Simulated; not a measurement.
**LiGaCl₄: single-point calculation**

The run: single-point calculation of LiGaCl₄ (F-43m, 12 atoms in the cell). Method and program: DFT PBE, scalar-relativistic, plane waves, PAW, no spin polarisation.

The structure was made by a generator, so it may or may not be a known phase.

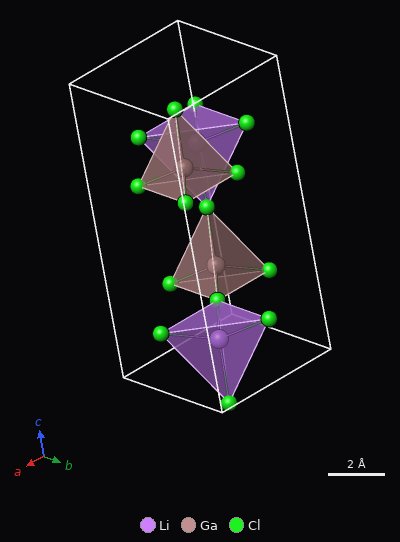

Fig. 1: The structure as given in the input (polyhedral view of the cell of the calculation, seen at an oblique angle; polyhedra are completed across the faces of the cell).

## Input file
```yaml
crystal:
  lattice:
    - [0.0, 5.3203894172, 5.3203894172]
    - [5.3203894172, 5.3203894172, 0.0]
    - [-5.3203894172, 10.6407788344, -5.3203894172]
  atoms:
    - { symbol: Li, position: [0.125, 0.125, 0.625] }
    - { symbol: Li, position: [0.625, 0.625, 0.125] }
    - { symbol: Ga, position: [0.75, 0.75, 0.75] }
    - { symbol: Ga, position: [0.25, 0.25, 0.25] }
    - { symbol: Cl, position: [0.4515539713, 0.9290676172, 0.6903107943] }
    - { symbol: Cl, position: [0.9515539713, 0.4290676172, 0.1903107943] }
    - { symbol: Cl, position: [0.6903107943, 0.6903107943, 0.9290676172] }
    - { symbol: Cl, position: [0.1903107943, 0.1903107943, 0.4290676172] }
    - { symbol: Cl, position: [0.9290676172, 0.4515539713, 0.6903107943] }
    - { symbol: Cl, position: [0.4290676172, 0.9515539713, 0.1903107943] }
    - { symbol: Cl, position: [0.9290676172, 0.9290676172, 0.6903107943] }
    - { symbol: Cl, position: [0.4290676172, 0.4290676172, 0.1903107943] }
basis:
  ecutwfc: 420
kpoints:
  mp_grid: { grid: [3, 3, 3] }
hamiltonian:
  xc: pbe
scf:
  occupations: { method: gaussian, width: 0.1 }
  lower_state_search: "off"
output:
  forces: true
  stress: true
  eigenvalues: true
```

Hardware: 1 thread of Arm Neoverse V1, 24 GiB of memory available, shared host.

Run as:
```bash
dft run input.yaml --threads 1 --pin off --max-ram 2560MiB --backend cpu --events-out ev --progress --plain --runs-dir out
```

## What the program printed
```
Engine: dft, aarch64-unknown-linux-gnu
Pseudopotentials: kind: paw
Pseudopotential: Li, paw, valence charge 3, recommended cutoff 420 eV (normal), Li.paw
Pseudopotential: Ga, paw, valence charge 13, recommended cutoff 420 eV (normal), Ga.paw
Pseudopotential: Cl, paw, valence charge 7, recommended cutoff 420 eV (normal), Cl.paw
Functional definition: PBE
  parameter kappa = 0.804
  parameter beta = 0.06672455060314922
  exchange = pbe_x(kappa = kappa, mu = beta*pi^2/3)
  correlation = pbe_c(beta = beta)
Crystal: 12 atoms, lattice volume = 602.407 Å³
Basis set: ecut = 420 eV, 11861 PW (Γ), exchange–correlation on 108×108×180 points (8 copies of the dense FFT grid, shifted against one another)
Bands: 56, of which v1, the nominal top of the filled ones, is band 44 counted from 1 (43 counted from 0)
Symmetry: 12 space group operations
Space group: F-43m (ITA 216), of the structure as read, at distance tolerance 8.4e-5 Å
k-points: 6 of 27 (time reversal used)
Non-local potential: Li, projectors of the file, l = 0: 3, l = 1: 2, l = 2: 1
Non-local potential: Ga, projectors of the file, l = 0: 2, l = 1: 2, l = 2: 3, l = 3: 1
Non-local potential: Cl, projectors of the file, l = 0: 2, l = 1: 2, l = 2: 2
PAW form: soft (Blöchl's): semilocal exchange-correlation on the pseudo side does not see the compensation charge
PAW one-centre angular grid: Li, 110 points (default); XC on 64 Gauss nodes
PAW one-centre angular grid: Ga, 590 points (default); XC on 64 Gauss nodes
PAW one-centre angular grid: Cl, 110 points (default); XC on 64 Gauss nodes
Initial density: superposition of atomic densities (neutral atoms: chi_scale 0, normalization atom), corrected by the library's trained network
Initial wavefunctions: pseudopotential atomic-orbital guess
Functional: x = pbe(κ = 0.804, μ = 0.2195149727645171), c = pbe(β = 0.06672455060314922)
SCF iter   1: F=—  HF=-16627.075512 eV  |F-HF|=—  |Δ(HF+E_count)|=         —  Δρ=4.66e-4  dr2=2.20e-3  ethr=1.77e-3  ⟨swp⟩=8.0  Hψ=1562  notcnv=0  defer=2
preconditioner: auto → Resta (q_TF=auto, 1.980 Å⁻¹)  ε∞=2.0  [insulator: Δε(μ)=4.065 eV  Ē_g=13.618 eV  σ=0.100 eV  W_gap=1.00  n_scr=90 (ndim 8)  ℏωp=13.9 eV  f_vac=0.477  D(μ)=0.00/eV (n_scr^D=0)  ε∞_Penn≈2.0  vacuum switching on, ρ_ref=1.3e-2 e/Å³]
SCF iter   2: F=—  HF=-16627.080243 eV  |F-HF|=—  |Δ(HF+E_count)|=   4.73e-3  Δρ=2.38e-4  dr2=4.28e-4  ethr=2.50e-6  ⟨swp⟩=3.0  Hψ=761  notcnv=0  defer=24
SCF iter   3: F=—  HF=-16627.083964 eV  |F-HF|=—  |Δ(HF+E_count)|=   3.72e-3  Δρ=7.24e-5  dr2=3.70e-5  ethr=4.87e-7  ⟨swp⟩=2.3  Hψ=573  notcnv=0  defer=4
automatic band count: iteration 3 solves 51 bands in place of 56: the levels show a gap, and the empty bands left out lie too high to hold charge; the band table lists the bands solved (type scf.n_extra_bands for more)
SCF iter   4: F=—  HF=-16627.084185 eV  |F-HF|=—  |Δ(HF+E_count)|=   2.21e-4  Δρ=2.76e-5  dr2=5.90e-6  ethr=4.20e-8  ⟨swp⟩=2.0  Hψ=529  notcnv=0  defer=5
SCF iter   5: F=—  HF=-16627.084185 eV  |F-HF|=—  |Δ(HF+E_count)|=   7.88e-8  Δρ=6.97e-6  dr2=5.08e-7  ethr=6.71e-9  ⟨swp⟩=2.0  Hψ=515  notcnv=0  defer=5
SCF iter   6: F=-16627.084185 eV  HF=-16627.084185 eV  |F-HF|=8.12e-9  |Δ(HF+E_count)|=   2.86e-8  Δρ=2.65e-6  dr2=4.95e-8  ethr=1.14e-10  ⟨swp⟩=11.8  Hψ=1359  notcnv=0
SCF 1 converged in 6 iterations: F = -16627.084185 eV  dr2 = 4.95e-8
  greatest PAW one-centre occupation: 1.000 electrons in one spin orbital (limit 2), on the Li atom at site 1 (counted from 0), in its partial waves of l = 0
```

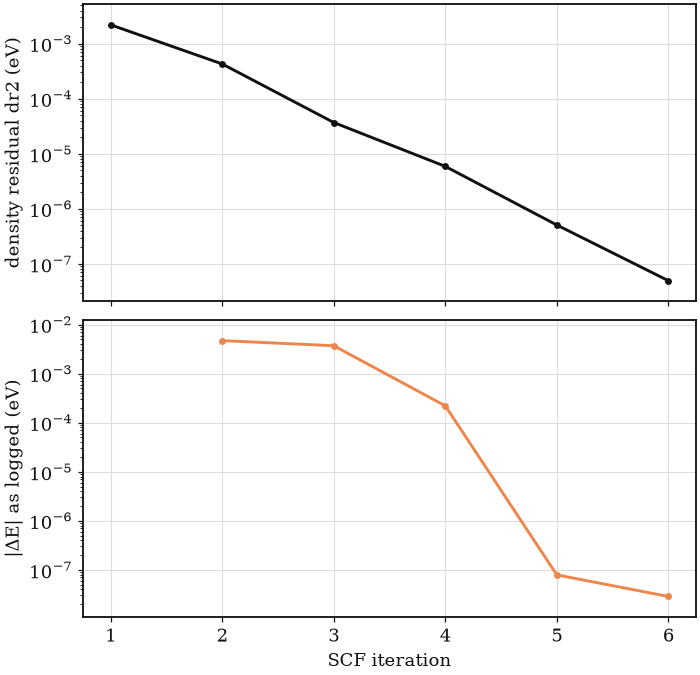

Fig. 2: Convergence of the self-consistent field: density residual dr2 and size of the energy change against the SCF iteration. The residual falls at every step.

```
SCF converged after 6 iterations
Free energy (F): -16627.084185 eV
Harris-Foulkes:  -16627.084185 eV  (|F-HF|=8.12e-9)
Internal energy: -16627.084185 eV  (E = F + TS)
E sigma→0 (E₀):  -16627.084185 eV
Fermi energy:    -1.778850 eV
--- Per-component energies (eV) ---
  E_band       = -1046.096985
  E_kinetic    = 1558.448758
  E_local      = -11726.110827  (includes V_loc(G=0)·N_el)
  E_nonlocal   = 1021.509303
  E_hartree    = 5028.208560
  E_xc         = -1010.091397
  E_vxc        = -1111.314017  (∫ρ·V_xc dr)
  E_paw        = -9307.315575  (= ΣΔE_a)
  E_vpaw       = -845.060138  (= ΣTr[D̂ρ^β])
  E_aug_tail   = 0.000515  (compensation charges beyond the density's cutoff)
  E_ewald      = -2191.733522
  E_smearing   = -0.000000  (= −TS)
  E_closure    = 0.000000  (closes the sum)
  Σ components = -16627.084185   (vs F -16627.084185, Δ=0.00e0)
--- Forces (eV/Å), atoms counted from 1 ---
  atom   1  Li    -0.00008485     0.00008485    -0.00008485
  atom   2  Li    -0.00008485     0.00008485    -0.00008485
  atom   3  Ga     0.00002643    -0.00002643     0.00002643
  atom   4  Ga     0.00002643    -0.00002643     0.00002643
  atom   5  Cl    -0.00161599     0.00161599     0.00175425
  atom   6  Cl    -0.00161599     0.00161599     0.00175425
  atom   7  Cl     0.00153575    -0.00153575     0.00153575
  atom   8  Cl     0.00153575    -0.00153575     0.00153575
  atom   9  Cl     0.00175425     0.00161599    -0.00161599
  atom  10  Cl     0.00175425     0.00161599    -0.00161599
  atom  11  Cl    -0.00161599    -0.00175425    -0.00161599
  atom  12  Cl    -0.00161599    -0.00175425    -0.00161599
  max |Σ_I F_I| component: 8.17e-7 eV/Å
--- Stress (GPa, compression-positive) ---
       -0.008305       0.000204      -0.000204
        0.000204      -0.008305       0.000204
       -0.000204       0.000204      -0.008305
  P = ⅓ Tr σ = -0.0083 GPa (-0.083 kbar)
--- Band table (eV; the first three rows and the last of 6) ---
  k-point 0: bands = ["-47.9188", "-47.9188", "-17.5853", "-17.5711", "-17.5711", "-17.5711", "-17.5709", "-17.5709", "-17.2498", "-17.2081", "-16.9668", "-16.9668", "-16.9668", "-16.9668", "-16.1030", "-16.0595", "-16.0595", "-16.0587", "-16.0587", "-16.0587", "-8.9347", "-8.7609", "-6.3212", "-6.2212", "-6.2212", "-6.2212", "-6.1348", "-6.1348", "-4.6285", "-4.5688", "-4.5688", "-4.4918", "-4.4918", "-4.3438", "-4.3438", "-4.2700", "-4.2700", "-4.2700", "-4.0192", "-4.0192", "-3.8188", "-3.8188", "-3.8188", "-3.8178", "0.2541", "0.7938", "2.7822", "3.1715", "3.1715", "3.1715", "3.6160"]
  k-point 1: bands = ["-47.9188", "-47.9188", "-17.5820", "-17.5749", "-17.5710", "-17.5710", "-17.5709", "-17.5709", "-17.2393", "-17.2185", "-16.9668", "-16.9668", "-16.9668", "-16.9668", "-16.0918", "-16.0696", "-16.0593", "-16.0593", "-16.0589", "-16.0589", "-8.8935", "-8.8068", "-6.2926", "-6.2429", "-6.2005", "-6.2005", "-6.1574", "-6.1574", "-4.5578", "-4.5578", "-4.5456", "-4.5236", "-4.5236", "-4.3667", "-4.3101", "-4.3101", "-4.2785", "-4.2785", "-3.9716", "-3.9716", "-3.8704", "-3.8704", "-3.8185", "-3.8180", "0.3974", "0.6675", "2.8991", "3.2326", "3.2818", "3.3088", "3.3088"]
  k-point 2: bands = ["-47.9188", "-47.9188", "-17.5886", "-17.5820", "-17.5710", "-17.5709", "-17.5708", "-17.5708", "-17.2185", "-17.1977", "-16.9668", "-16.9668", "-16.9668", "-16.9668", "-16.1133", "-16.0912", "-16.0606", "-16.0600", "-16.0596", "-16.0595", "-8.8063", "-8.7111", "-6.4237", "-6.3280", "-6.1388", "-6.1385", "-6.0900", "-6.0562", "-4.6582", "-4.5797", "-4.5303", "-4.5079", "-4.4964", "-4.4839", "-4.3533", "-4.3188", "-4.3031", "-4.2727", "-4.1091", "-4.0585", "-3.9648", "-3.9393", "-3.9038", "-3.8607", "0.6898", "1.0085", "3.1571", "3.4455", "3.4665", "3.6896", "3.7055"]
  k-point 5: bands = ["-47.9188", "-47.9188", "-17.5886", "-17.5886", "-17.5709", "-17.5709", "-17.5708", "-17.5708", "-17.1977", "-17.1977", "-16.9668", "-16.9668", "-16.9668", "-16.9668", "-16.1133", "-16.1133", "-16.0605", "-16.0604", "-16.0601", "-16.0600", "-8.7111", "-8.7111", "-6.4240", "-6.4237", "-6.0900", "-6.0856", "-6.0601", "-6.0561", "-4.6582", "-4.6549", "-4.5522", "-4.5303", "-4.5079", "-4.4790", "-4.3443", "-4.3188", "-4.2727", "-4.2712", "-4.1091", "-4.0998", "-4.0585", "-4.0361", "-3.9219", "-3.9038", "1.0085", "1.0092", "3.4638", "3.4665", "3.9316", "3.9345", "4.1264"]
```

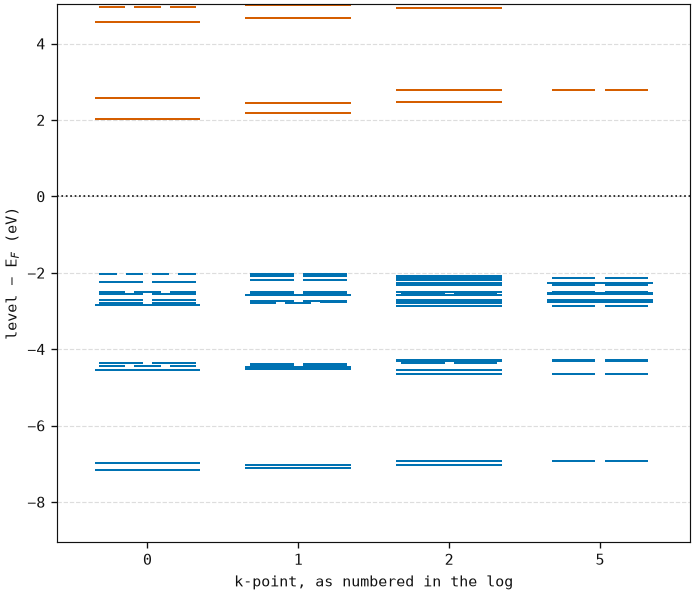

Fig. 3: Kohn–Sham levels near the Fermi level (dotted) at the few k-points that the log prints; levels within 0.02 eV of each other stand side by side. Among these points the highest filled and lowest empty levels are 4.07 eV apart, which is the gap on the mesh.

## Results in brief

```json
{"quantity": "outcome", "value": "converged"}
{"quantity": "space group (tolerance 0.01 Å)", "value": "F-43m (216)"}
{"quantity": "electrons treated", "value": "88"}
{"quantity": "free energy", "value": "−16627.0842 eV"}
{"quantity": "Fermi energy", "value": "−1.779 eV"}
{"quantity": "gap on the k-point mesh", "value": "4.07 eV"}
{"quantity": "pressure", "value": "−0.01 GPa"}
{"quantity": "largest force (length of the vector)", "value": "0.003 eV/Å"}
{"quantity": "wall time", "value": "18 s"}
{"quantity": "peak memory", "value": "0.66 GiB"}
```
